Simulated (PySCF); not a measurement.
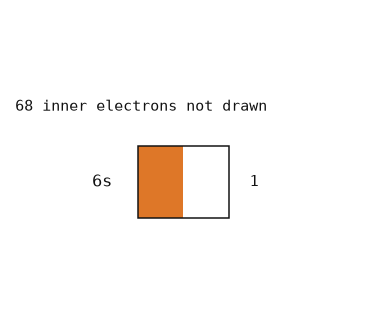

**Figure 1.** The outer shells of the nominal configuration: a box for each of the 2l + 1 orbitals, shaded by the share of the shell that is filled, with the electron count at the right.

**Atomic calculation for Tm**

System: Tm, configuration 1s2 2s2 2p6 3s2 3p6 3d10 4s2 4p6 4d10 4f14 5s2 5p6 6s1, multiplicity 2.
Method: unrestricted PW91, ANO-RCC-VTZP, spin-free X2C-1e, Gaussian nucleus (PySCF).

Input:
```python
from pyscf import gto, scf, dft, mp, cc
import basis_set_exchange as bse
mol = gto.M(atom="Tm 0 0 0", charge=0, spin=1, symmetry="D2h",
            basis=gto.basis.parse(bse.get_basis("ANO-RCC-VTZP", elements=["Tm"], fmt="nwchem")),
            nucmod="G")
mf = dft.UKS(mol, xc="PW91,PW91").sfx2c1e()
mf.irrep_nelec = {'Ag': (10, 9), 'B1g': (2, 2), 'B2g': (2, 2), 'B3g': (2, 2), 'Au': (1, 1), 'B1u': (6, 6), 'B2u': (6, 6), 'B3u': (6, 6)}
mf.kernel()
```

The script is an equivalent of what the driver set up; the driver started from orbitals of its own, so the log can be shorter than this script's would be, and it computed the properties (radii, ⟨L²⟩, response) afterwards. It held the occupations shell by shell, which the script's counts by irreducible representation don't always enforce.

Hardware: 1 CPU thread, shared host.

Output (extracts):
```
damping factor = 0
level_shift factor = 0
DIIS = <class 'pyscf.scf.diis.CDIIS'>
diis_start_cycle = 1
diis_space = 10
diis_damp = 0
SCF conv_tol = 1e-09
SCF conv_tol_grad = None
number electrons alpha = 35  beta = 34
XC functionals = PW91,PW91
    J. P. Perdew. In P. Ziesche and H. Eschrig, editors, Proceedings of the 75. WE-Heraeus-Seminar and 21st Annual International Symposium on Electronic Structure of Solids, 11. Berlin, 1991. Akademie Verlag.
    J. P. Perdew, J. A. Chevary, S. H. Vosko, K. A. Jackson, M. R. Pederson, D. J. Singh, and C. Fiolhais.,  Phys. Rev. B 46, 6671 (1992)
    J. P. Perdew, J. A. Chevary, S. H. Vosko, K. A. Jackson, M. R. Pederson, D. J. Singh, and C. Fiolhais.,  Phys. Rev. B 48, 4978 (1993)
    J. P. Perdew. In P. Ziesche and H. Eschrig, editors, Proceedings of the 75. WE-Heraeus-Seminar and 21st Annual International Symposium on Electronic Structure of Solids, 11. Berlin, 1991. Akademie Verlag.
    J. P. Perdew, J. A. Chevary, S. H. Vosko, K. A. Jackson, M. R. Pederson, D. J. Singh, and C. Fiolhais.,  Phys. Rev. B 46, 6671 (1992)
    J. P. Perdew, J. A. Chevary, S. H. Vosko, K. A. Jackson, M. R. Pederson, D. J. Singh, and C. Fiolhais.,  Phys. Rev. B 48, 4978 (1993)
cycle= 1 E= -13567.8164177881  delta_E= 0.218  |g|= 1.75  |ddm|= 0.537
cycle= 2 E= -13565.515520906  delta_E=  2.3  |g|= 5.36  |ddm|= 1.21
cycle= 3 E= -13568.0925273802  delta_E= -2.58  |g|= 0.295  |ddm|= 0.842
cycle= 4 E= -13568.1025132512  delta_E= -0.00999  |g|= 0.129  |ddm|= 0.105
cycle= 5 E= -13568.104407975  delta_E= -0.00189  |g|= 0.000875  |ddm|= 0.0293
cycle= 6 E= -13568.1044082334  delta_E= -2.58e-07  |g|= 7.38e-05  |ddm|= 0.000715
cycle= 7 E= -13568.1044082338  delta_E= -4.09e-10  |g|= 1.55e-06  |ddm|= 9.99e-06
converged SCF energy = -13568.1044082338  <S^2> = 0.75014352  2S+1 = 2.0001435
```

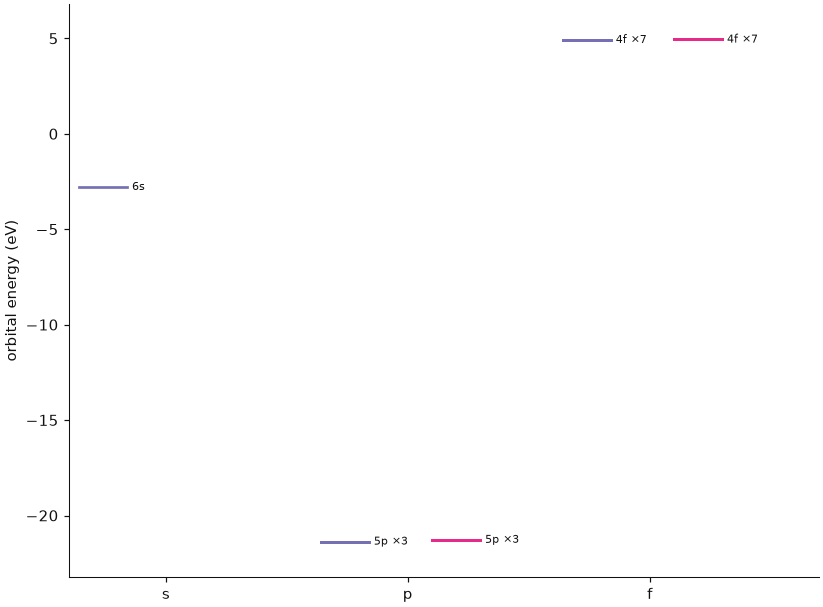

**Figure 2.** Orbital energies of the mean field, from the top down to −21.4 eV, by angular momentum, α spin at the left of each column and β at the right; ×n counts the orbitals under one label. Empty levels that the record names by l alone aren't drawn. The highest filled orbital is 4f β at 4.95 eV, the lowest empty one s β at −2.13 eV. A filled level above zero isn't a property of the atom (see the remarks).

Key numbers:

```tsv
quantity	value
outcome	converged; a filled orbital lies above zero
total energy	−13568.1044 hartree
⟨S²⟩	0.750
SCF iterations	7
CPU time	4.2 s (integrals apart)
```

Remarks:

The highest filled orbital (4f, 4.95 eV) lies above zero. Either the basis lacks functions of the right size for that shell or the functional's self-interaction leaves it unbound, so its level and radius depend on the basis and aren't properties of the atom. The driver held the occupations shell by shell, and empty p and d levels lie below the filled 4f. The script shown fixes the counts by irreducible representation only, so by itself it can fall to another configuration. This is not the ground configuration of the species.
